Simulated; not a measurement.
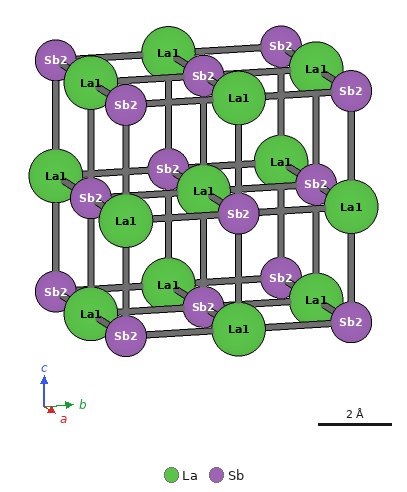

The input geometry (ball-and-stick view of the cell 4 times as large as that of the calculation, set on its symmetry axes, seen slightly off an axis; atoms are numbered from 1 in the order of the input). Near neighbours in the crystal (not all of them lie inside the picture): La has 6 Sb at 3.27 Å; Sb has 6 La at 3.27 Å.

**LaSb: single-point calculation**

The run: single-point calculation of LaSb (Fm-3m, 2 atoms in the cell). Method and program: DFT, PBE, plane waves, PAW, spin-orbit coupling.

The structure was built on a prototype by a generator; it need not be a known phase. Figures and captions count atoms from 1; the log counts them from 0 in places.

Output
```
Warning: crystal.symmetry: narrowed to the stabiliser of the k-point mesh — unitary ops 48 → 12, anti-unitary 48 → 12; excluded 72 operations that carry a point of the 10×10×10 mesh (shift [0.5, 0.5, 0.5]) off the mesh (the run samples exactly the mesh kpoints.mp_grid names, as under crystal.symmetry.detect: false, and its converged state has the mesh's symmetry, not the crystal's; ε∞, the Born charges and the force constants of a linear response (`dielectric:` by the response, `phonons.method: dfpt`) are averaged over those of the crystal's operations that the state keeps within a tolerance, where `mesh_tensors`, `unaveraged_element` or `gamma_mean_max_change_ev_ang2` stands beside them; a row that `dielectric.field_direction` solves alone is averaged likewise, with nothing beside; a Γ-centred mesh of equal divisions is mapped onto itself by every operation and keeps the whole group, as does a half-shifted one under kpoints.further_shifts: images)
Engine: dft, x86_64-unknown-linux-gnu
Pseudopotentials: kind: paw_fr
Pseudopotential: La, paw_fr, valence charge 11, recommended cutoff 420 eV (normal), La.paw#standard-fr
Pseudopotential: Sb, paw_fr, valence charge 15, recommended cutoff 420 eV (normal), Sb.paw#standard-fr
Functional definition: PBE
  parameter kappa = 0.804
  parameter beta = 0.06672455060314922
  exchange = pbe_x(kappa = kappa, mu = beta*pi^2/3)
  correlation = pbe_c(beta = beta)
non-collinear run that drives no moment, with spin-orbit: no starting moment large enough to seed its density (crystal.atoms[].spin), no starting occupations that ask for one, no magnetisation constraint and no magnetic field, so the semilocal B_xc is pinned to zero
Crystal: 2 atoms, lattice volume = 70.041 Å³
Basis set: ecut = 800 eV, 3647 PW (Γ), exchange–correlation on 90×90×90 points (8 copies of the dense FFT grid, shifted against one another)
Bands: 34, of which v1, the nominal top of the filled ones, is band 26 counted from 1 (25 counted from 0)
Symmetry: 12 space group operations + 12 with time reversal
k-points: 110 of 1000
Projection manifold: j_resolved (fully-relativistic pseudo-atomic orbitals)
Non-local potential: La, projectors of the file, l = 0: 3, l = 1: 4, l = 2: 4, l = 3: 6
Non-local potential: Sb, projectors of the file, l = 0: 2, l = 1: 4, l = 2: 4, l = 3: 4
PAW form: soft (Blöchl's): semilocal exchange-correlation on the pseudo side does not see the compensation charge
PAW one-centre angular grid: La, 590 points (default); XC on 64 Gauss nodes
PAW one-centre angular grid: Sb, 590 points (default); XC on 96 Gauss nodes
Initial density: superposition of atomic densities (chi_scale 0.1, normalization cell, long waves kept (reshape's long-wave potential 0.00 eV rms))
Initial wavefunctions: pseudopotential atomic-orbital guess
Functional: x = pbe(κ = 0.804, μ = 0.2195149727645171), c = pbe(β = 0.06672455060314922)
SCF iter   1: F=—  HF=-12745.185551 eV  |F-HF|=—  |Δ(HF+E_count)|=         —  Δρ=2.94e-2  dr2=1.06e0  dr2_m=0.00e0 (ungated)  ethr=3.10e-3  |M|=0.00e0 ∫|m|=0.00e0 μB  |m|>n=0.0e0 m-floor=0.0e0 τ_xc=0.0e0  β_m=0.30  ⟨swp⟩=5.4  Hψ=9762  notcnv=0
preconditioner: auto → Kerker (q_TF=auto, 2.313 Å⁻¹)  [metal: Δε(μ)=0.041 eV  Ē_g=4.172 eV  σ=0.050 eV  W_gap=0.39  n_scr=14 (ndim 8)  ℏωp=12.5 eV  f_vac=0.000  D(μ)=0.59/eV (n_scr^D=0)]
spin=Noncollinear: Kerker preconditioning applied to the charge; magnetization (m_x, m_y, m_z) channels mix plain (no charge-response kernel on spin).
SCF iter   2: F=—  HF=-12744.983925 eV  |F-HF|=—  |Δ(HF+E_count)|=   2.02e-1  Δρ=2.07e-2  dr2=4.88e-1  dr2_m=0.00e0 (ungated)  ethr=3.10e-3  |M|=0.00e0 ∫|m|=0.00e0 μB  |m|>n=0.0e0 m-floor=0.0e0 τ_xc=0.0e0  β_m=0.58  ⟨swp⟩=3.4  Hψ=3245  notcnv=0  defer=206
SCF iter   3: F=—  HF=-12744.875566 eV  |F-HF|=—  |Δ(HF+E_count)|=   1.08e-1  Δρ=5.20e-3  dr2=1.81e-2  dr2_m=0.00e0 (ungated)  ethr=1.88e-3  |M|=0.00e0 ∫|m|=0.00e0 μB  |m|>n=0.0e0 m-floor=0.0e0 τ_xc=0.0e0  β_m=0.75  ⟨swp⟩=4.0  Hψ=3930  notcnv=0  defer=206
SCF iter   4: F=—  HF=-12744.877584 eV  |F-HF|=—  |Δ(HF+E_count)|=   2.02e-3  Δρ=2.00e-3  dr2=4.05e-3  dr2_m=0.00e0 (ungated)  ethr=6.95e-5  |M|=0.00e0 ∫|m|=0.00e0 μB  |m|>n=0.0e0 m-floor=0.0e0 τ_xc=0.0e0  β_m=0.88  ⟨swp⟩=2.4  Hψ=3983  notcnv=0  defer=218
SCF iter   5: F=—  HF=-12744.878265 eV  |F-HF|=—  |Δ(HF+E_count)|=   6.81e-4  Δρ=7.31e-4  dr2=6.51e-4  dr2_m=0.00e0 (ungated)  ethr=1.56e-5  |M|=0.00e0 ∫|m|=0.00e0 μB  |m|>n=0.0e0 m-floor=0.0e0 τ_xc=0.0e0  β_m=0.84  ⟨swp⟩=2.0  Hψ=3411  notcnv=0  defer=218
SCF iter   6: F=—  HF=-12744.878172 eV  |F-HF|=—  |Δ(HF+E_count)|=   9.32e-5  Δρ=2.28e-4  dr2=5.43e-5  dr2_m=0.00e0 (ungated)  ethr=2.50e-6  |M|=0.00e0 ∫|m|=0.00e0 μB  |m|>n=0.0e0 m-floor=0.0e0 τ_xc=0.0e0  β_m=0.92  ⟨swp⟩=2.5  Hψ=3202  notcnv=0  defer=218
SCF iter   7: F=—  HF=-12744.878207 eV  |F-HF|=—  |Δ(HF+E_count)|=   3.47e-5  Δρ=6.10e-5  dr2=4.66e-6  dr2_m=0.00e0 (ungated)  ethr=2.09e-7  |M|=0.00e0 ∫|m|=0.00e0 μB  |m|>n=0.0e0 m-floor=0.0e0 τ_xc=0.0e0  β_m=0.96  ⟨swp⟩=2.0  Hψ=3146  notcnv=0  defer=218
SCF iter   8: F=—  HF=-12744.878206 eV  |F-HF|=—  |Δ(HF+E_count)|=   5.33e-7  Δρ=1.10e-5  dr2=2.11e-7  dr2_m=0.00e0 (ungated)  ethr=1.79e-8  |M|=0.00e0 ∫|m|=0.00e0 μB  |m|>n=0.0e0 m-floor=0.0e0 τ_xc=0.0e0  β_m=0.98  ⟨swp⟩=2.1  Hψ=3053  notcnv=0  defer=218
SCF iter   9: F=-12744.878206 eV  HF=-12744.878206 eV  |F-HF|=1.35e-9  |Δ(HF+E_count)|=   1.42e-8  Δρ=3.12e-6  dr2=3.44e-9  dr2_m=0.00e0 (ungated)  ethr=3.85e-10  |M|=0.00e0 ∫|m|=0.00e0 μB  |m|>n=0.0e0 m-floor=0.0e0 τ_xc=0.0e0  ⟨swp⟩=22.0  Hψ=17006  notcnv=0
SCF 1 converged in 9 iterations: F = -12744.878206 eV  dr2 = 3.44e-9
  greatest PAW one-centre occupation: 0.995 electrons in one spin orbital (limit 2), on the Sb atom at site 1 (counted from 0), in its partial waves of l = 2
SCF converged after 9 iterations
Magnetization: |M| = 0.0000 μB,  M = (+0.0000, +0.0000, +0.0000) μB
Absolute magnetization: 0.0000 μB (∫|m|)
  site 0: m = (+0.0000, +0.0000, +0.0000) μB, |m| = 0.0000 μB  (R = 1.35 Å)
  site 1: m = (+0.0000, +0.0000, +0.0000) μB, |m| = 0.0000 μB  (R = 1.35 Å)
Free energy (F): -12744.878206 eV
Harris-Foulkes:  -12744.878206 eV  (|F-HF|=1.35e-9)
Internal energy: -12744.877754 eV  (E = F + TS)
E sigma→0 (E₀):  -12744.877980 eV
Entropy (-TS):   -0.000452 eV (-0.226 meV/atom)
Fermi energy:    9.433195 eV
--- Per-component energies (eV) ---
  E_band       = -221.369467
  E_kinetic    = 398.656183
  E_local      = -2091.342049  (includes V_loc(G=0)·N_el)
  E_nonlocal   = 459.288974
  E_hartree    = 908.702177
  E_xc         = -277.672345
  E_vxc        = -243.606599  (∫ρ·V_xc dr)
  E_paw        = -10001.320923  (= ΣΔE_a)
  E_vpaw       = -561.770772  (= ΣTr[D̂ρ^β])
  E_aug_tail   = -0.000000  (compensation charges beyond the density's cutoff)
  E_ewald      = -2141.189772
  E_smearing   = -0.000452  (= −TS)
  E_closure    = -0.000000  (closes the sum)
  Σ components = -12744.878206   (vs F -12744.878206, Δ=0.00e0)
--- Forces (eV/Å), atoms counted from 1 ---
  atom   1  La     0.00000000     0.00000000     0.00000000
  atom   2  Sb     0.00000000    -0.00000000     0.00000000
  max |Σ_I F_I| component: 3.37e-29 eV/Å
--- Stress (GPa, compression-positive) ---
        0.062512      -0.003234      -0.003234
       -0.003234       0.062512      -0.003234
       -0.003234      -0.003234       0.062512
  P = ⅓ Tr σ = 0.0625 GPa (0.625 kbar)
--- Band table (eV; the first three rows and the last of 110) ---
  k-point 0: bands = ["-23.2229", "-23.2229", "-18.9888", "-18.9888", "-18.9887", "-18.9887", "-17.7555", "-17.7555", "-17.7555", "-17.7555", "-17.7394", "-17.7394", "-8.5811", "-8.5811", "-6.1258", "-6.1258", "-6.1195", "-6.1195", "0.5054", "0.5054", "9.0374", "9.0374", "9.5612", "9.5612", "9.5997", "9.5997", "10.6213", "10.6213", "10.6377", "10.6377", "10.7233", "10.7233", "11.2143", "11.2143"]
  k-point 1: bands = ["-23.2210", "-23.2210", "-18.9889", "-18.9889", "-18.9886", "-18.9886", "-17.7558", "-17.7558", "-17.7554", "-17.7554", "-17.7392", "-17.7392", "-8.5902", "-8.5902", "-6.1568", "-6.1568", "-6.1221", "-6.1221", "0.6377", "0.6377", "8.5672", "8.5672", "9.0280", "9.0280", "9.2840", "9.2840", "10.6510", "10.6510", "10.7319", "10.7319", "10.9057", "10.9057", "11.2941", "11.2941"]
  k-point 2: bands = ["-23.2167", "-23.2167", "-18.9890", "-18.9890", "-18.9885", "-18.9885", "-17.7563", "-17.7563", "-17.7553", "-17.7553", "-17.7389", "-17.7389", "-8.6100", "-8.6100", "-6.2224", "-6.2224", "-6.1248", "-6.1248", "0.9319", "0.9319", "7.7424", "7.7424", "8.4228", "8.4228", "8.7230", "8.7230", "10.7095", "10.7095", "10.9484", "10.9484", "11.1129", "11.1129", "11.3830", "11.3830"]
  k-point 109: bands = ["-23.2070", "-23.2070", "-18.9889", "-18.9889", "-18.9881", "-18.9881", "-17.7570", "-17.7570", "-17.7548", "-17.7548", "-17.7382", "-17.7382", "-8.6574", "-8.6574", "-6.3536", "-6.3536", "-6.1410", "-6.1410", "1.6650", "1.6650", "6.3004", "6.3004", "7.6821", "7.6821", "7.9096", "7.9096", "11.0835", "11.0835", "11.2321", "11.2321", "11.2590", "11.2590", "11.5054", "11.5054"]
```

File rho_z.tsv
```
# z_ang	rho[e/angstrom^3]	m_x[e/angstrom^3]	m_y[e/angstrom^3]	m_z[e/angstrom^3]	m_norm[e/angstrom^3]
# format = dft-planar-average/11
# lattice	0.000000000	3.271701782	3.271701782
# lattice	3.271701782	0.000000000	3.271701782
# lattice	3.271701782	3.271701782	0.000000000
# sites	2
# site	57	3.271701782	3.271701782	3.271701782
# site	51	0.000000000	0.000000000	0.000000000
0.000000	8.430675e-1	0.000000e0	0.000000e0	0.000000e0	0.000000e0
0.102820	8.163155e-1	0.000000e0	0.000000e0	0.000000e0	0.000000e0
0.205639	7.426178e-1	0.000000e0	0.000000e0	0.000000e0	0.000000e0
0.308459	6.390129e-1	0.000000e0	0.000000e0	0.000000e0	0.000000e0
0.411279	5.265489e-1	0.000000e0	0.000000e0	0.000000e0	0.000000e0
0.514098	4.233331e-1	0.000000e0	0.000000e0	0.000000e0	0.000000e0
0.616918	3.402363e-1	0.000000e0	0.000000e0	0.000000e0	0.000000e0
0.719738	2.804332e-1	0.000000e0	0.000000e0	0.000000e0	0.000000e0
0.822557	2.417948e-1	0.000000e0	0.000000e0	0.000000e0	0.000000e0
0.925377	2.200969e-1	0.000000e0	0.000000e0	0.000000e0	0.000000e0
1.028197	2.113635e-1	0.000000e0	0.000000e0	0.000000e0	0.000000e0
1.131016	2.127196e-1	0.000000e0	0.000000e0	0.000000e0	0.000000e0
1.233836	2.220829e-1	0.000000e0	0.000000e0	0.000000e0	0.000000e0
1.336656	2.374524e-1	0.000000e0	0.000000e0	0.000000e0	0.000000e0
1.439475	2.564580e-1	0.000000e0	0.000000e0	0.000000e0	0.000000e0
1.542295	2.764534e-1	0.000000e0	0.000000e0	0.000000e0	0.000000e0
1.645115	2.950450e-1	0.000000e0	0.000000e0	0.000000e0	0.000000e0
1.747934	3.106649e-1	0.000000e0	0.000000e0	0.000000e0	0.000000e0
1.850754	3.227851e-1	0.000000e0	0.000000e0	0.000000e0	0.000000e0
1.953574	3.316701e-1	0.000000e0	0.000000e0	0.000000e0	0.000000e0
2.056393	3.378876e-1	0.000000e0	0.000000e0	0.000000e0	0.000000e0
2.159213	3.418914e-1	0.000000e0	0.000000e0	0.000000e0	0.000000e0
2.262033	3.438772e-1	0.000000e0	0.000000e0	0.000000e0	0.000000e0
2.364852	3.438772e-1	0.000000e0	0.000000e0	0.000000e0	0.000000e0
2.467672	3.418914e-1	0.000000e0	0.000000e0	0.000000e0	0.000000e0
2.570492	3.378876e-1	0.000000e0	0.000000e0	0.000000e0	0.000000e0
2.673311	3.316701e-1	0.000000e0	0.000000e0	0.000000e0	0.000000e0
2.776131	3.227851e-1	0.000000e0	0.000000e0	0.000000e0	0.000000e0
2.878951	3.106649e-1	0.000000e0	0.000000e0	0.000000e0	0.000000e0
2.981770	2.950450e-1	0.000000e0	0.000000e0	0.000000e0	0.000000e0
3.084590	2.764534e-1	0.000000e0	0.000000e0	0.000000e0	0.000000e0
3.187410	2.564580e-1	0.000000e0	0.000000e0	0.000000e0	0.000000e0
3.290229	2.374524e-1	0.000000e0	0.000000e0	0.000000e0	0.000000e0
3.393049	2.220829e-1	0.000000e0	0.000000e0	0.000000e0	0.000000e0
3.495869	2.127196e-1	0.000000e0	0.000000e0	0.000000e0	0.000000e0
3.598688	2.113635e-1	0.000000e0	0.000000e0	0.000000e0	0.000000e0
3.701508	2.200969e-1	0.000000e0	0.000000e0	0.000000e0	0.000000e0
3.804328	2.417948e-1	0.000000e0	0.000000e0	0.000000e0	0.000000e0
3.907147	2.804332e-1	0.000000e0	0.000000e0	0.000000e0	0.000000e0
4.009967	3.402363e-1	0.000000e0	0.000000e0	0.000000e0	0.000000e0
4.112787	4.233331e-1	0.000000e0	0.000000e0	0.000000e0	0.000000e0
4.215606	5.265489e-1	0.000000e0	0.000000e0	0.000000e0	0.000000e0
4.318426	6.390129e-1	0.000000e0	0.000000e0	0.000000e0	0.000000e0
4.421246	7.426178e-1	0.000000e0	0.000000e0	0.000000e0	0.000000e0
4.524065	8.163155e-1	0.000000e0	0.000000e0	0.000000e0	0.000000e0
```

File v_z.tsv
```
# z_ang	v_es[eV]	v_tot[eV]	b_x[eV]	b_y[eV]	b_z[eV]
# format = dft-planar-average/11
# xc	pbe
# density_cutoff_ev	3200
# datasets	La=:simpson_from_first_knot:soft	Sb=:simpson_from_first_knot:soft
# lattice	0.000000000	3.271701782	3.271701782
# lattice	3.271701782	0.000000000	3.271701782
# lattice	3.271701782	3.271701782	0.000000000
# sites	2
# site	57	3.271701782	3.271701782	3.271701782
# site	51	0.000000000	0.000000000	0.000000000
0.000000	6.236383e0	-3.700630e0	0.000000e0	0.000000e0	0.000000e0
0.102820	6.247301e0	-3.664712e0	0.000000e0	0.000000e0	0.000000e0
0.205639	6.280426e0	-3.559307e0	0.000000e0	0.000000e0	0.000000e0
0.308459	6.337405e0	-3.391607e0	0.000000e0	0.000000e0	0.000000e0
0.411279	6.419549e0	-3.173210e0	0.000000e0	0.000000e0	0.000000e0
0.514098	6.527553e0	-2.914537e0	0.000000e0	0.000000e0	0.000000e0
0.616918	6.659063e0	-2.628976e0	0.000000e0	0.000000e0	0.000000e0
0.719738	6.807205e0	-2.340510e0	0.000000e0	0.000000e0	0.000000e0
0.822557	6.955982e0	-2.083511e0	0.000000e0	0.000000e0	0.000000e0
0.925377	7.076718e0	-1.900286e0	0.000000e0	0.000000e0	0.000000e0
1.028197	7.123247e0	-1.841955e0	0.000000e0	0.000000e0	0.000000e0
1.131016	7.032875e0	-1.960722e0	0.000000e0	0.000000e0	0.000000e0
1.233836	6.741025e0	-2.307490e0	0.000000e0	0.000000e0	0.000000e0
1.336656	6.239495e0	-2.888627e0	0.000000e0	0.000000e0	0.000000e0
1.439475	5.580059e0	-3.645939e0	0.000000e0	0.000000e0	0.000000e0
1.542295	4.848525e0	-4.474191e0	0.000000e0	0.000000e0	0.000000e0
1.645115	4.145648e0	-5.259176e0	0.000000e0	0.000000e0	0.000000e0
1.747934	3.548561e0	-5.919279e0	0.000000e0	0.000000e0	0.000000e0
1.850754	3.097692e0	-6.411019e0	0.000000e0	0.000000e0	0.000000e0
1.953574	2.802172e0	-6.728580e0	0.000000e0	0.000000e0	0.000000e0
2.056393	2.644327e0	-6.898346e0	0.000000e0	0.000000e0	0.000000e0
2.159213	2.583604e0	-6.966608e0	0.000000e0	0.000000e0	0.000000e0
2.262033	2.570547e0	-6.983895e0	0.000000e0	0.000000e0	0.000000e0
2.364852	2.570547e0	-6.983895e0	0.000000e0	0.000000e0	0.000000e0
2.467672	2.583604e0	-6.966608e0	0.000000e0	0.000000e0	0.000000e0
2.570492	2.644327e0	-6.898346e0	0.000000e0	0.000000e0	0.000000e0
2.673311	2.802172e0	-6.728580e0	0.000000e0	0.000000e0	0.000000e0
2.776131	3.097692e0	-6.411019e0	0.000000e0	0.000000e0	0.000000e0
2.878951	3.548561e0	-5.919279e0	0.000000e0	0.000000e0	0.000000e0
2.981770	4.145648e0	-5.259176e0	0.000000e0	0.000000e0	0.000000e0
3.084590	4.848525e0	-4.474191e0	0.000000e0	0.000000e0	0.000000e0
3.187410	5.580059e0	-3.645939e0	0.000000e0	0.000000e0	0.000000e0
3.290229	6.239495e0	-2.888627e0	0.000000e0	0.000000e0	0.000000e0
3.393049	6.741025e0	-2.307490e0	0.000000e0	0.000000e0	0.000000e0
3.495869	7.032875e0	-1.960722e0	0.000000e0	0.000000e0	0.000000e0
3.598688	7.123247e0	-1.841955e0	0.000000e0	0.000000e0	0.000000e0
3.701508	7.076718e0	-1.900286e0	0.000000e0	0.000000e0	0.000000e0
3.804328	6.955982e0	-2.083511e0	0.000000e0	0.000000e0	0.000000e0
3.907147	6.807205e0	-2.340510e0	0.000000e0	0.000000e0	0.000000e0
4.009967	6.659063e0	-2.628976e0	0.000000e0	0.000000e0	0.000000e0
4.112787	6.527553e0	-2.914537e0	0.000000e0	0.000000e0	0.000000e0
4.215606	6.419549e0	-3.173210e0	0.000000e0	0.000000e0	0.000000e0
4.318426	6.337405e0	-3.391607e0	0.000000e0	0.000000e0	0.000000e0
4.421246	6.280426e0	-3.559307e0	0.000000e0	0.000000e0	0.000000e0
4.524065	6.247301e0	-3.664712e0	0.000000e0	0.000000e0	0.000000e0
```

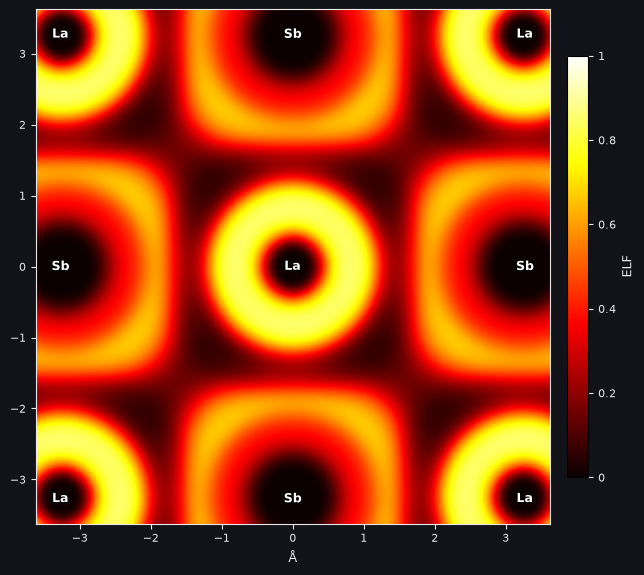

Electron localisation function on the (010) plane of the conventional cell. Atoms in the plane: La and Sb. La–Sb (3.27 Å): the ELF peaks at about 0.60 in the valence shell of Sb, 1.3 Å from its nucleus, and drops to about 0.25 between the two atoms. The strong features right at La lie inside the PAW spheres (semicore, d or f shells) and say nothing about bonding. Core electrons are frozen (PAW), so the fields are smoothed inside the atomic spheres.

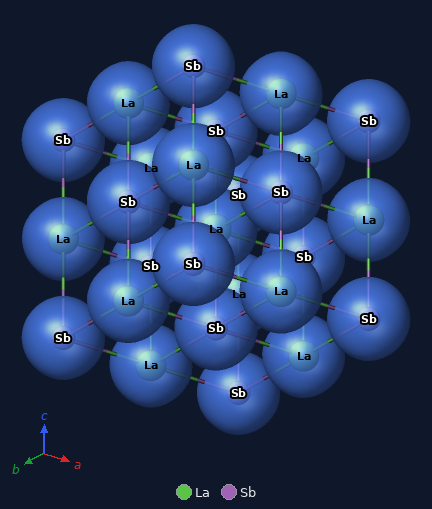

Isosurface of the valence electron density at 0.3 e/Å³ (blue), seen at an oblique angle. Sticks mark near contacts. The outline is the cell set on symmetry axes. At this value the density breaks into separate islands; it holds about 75 % of the electrons treated as valence (semicore included). It is pinched off along the La–Sb (3.27 Å) contacts. On the grid the lowest density along these lines, outside the cores, is 0.19 e/Å³ (La–Sb, 3.27 Å).

This output came from the following input.

Input
```yaml
crystal:
  lattice:
    - [0.0, 3.271701782, 3.271701782]
    - [3.271701782, 0.0, 3.271701782]
    - [3.271701782, 3.271701782, 0.0]
  atoms:
    - { symbol: La, position: [0.5, 0.5, 0.5] }
    - { symbol: Sb, position: [0.0, 0.0, 0.0] }
basis:
  ecutwfc: "800 eV"
  ecutrho_ratio: 4
kpoints:
  mp_grid: { grid: [10, 10, 10], shift: [0.5, 0.5, 0.5] }
hamiltonian:
  xc: pbe
scf:
  occupations: { method: gaussian, width: 0.05 }
output:
  forces: true
  stress: true
  write_density: true
  write_potential: true
  elf: true
  volumetric_format: npy
magnetization:
  noncollinear: true
  spin_orbit: true
```

Launch command:
```bash
dft run input.yaml --threads 4 --pin off --max-ram 8192MiB --backend cpu --events-out ev --progress --plain --runs-dir out
```

Summary

```tsv
quantity	value
outcome	converged
space group (tolerance 0.01 Å)	Fm-3m (225)
electrons treated	26
free energy	−12744.8782 eV
Fermi energy	9.433 eV
net moment of the cell	0.00 μB
integrated absolute moment	0.00 μB
pressure	0.06 GPa
largest force (length of the vector)	under 0.001 eV/Å
hardware	4 threads of Intel Xeon @ 2.70GHz, 189 GiB of memory available, shared host
wall time	51 s (CPU time 3.2 min)
peak memory	1.6 GiB
```

Settings chosen away from the usual ones: basis.ecutwfc = "800 eV", kpoints.mp_grid.shift = [0.5, 0.5, 0.5]. Warnings of the run: the k-point mesh lowers the symmetry that the run can use.
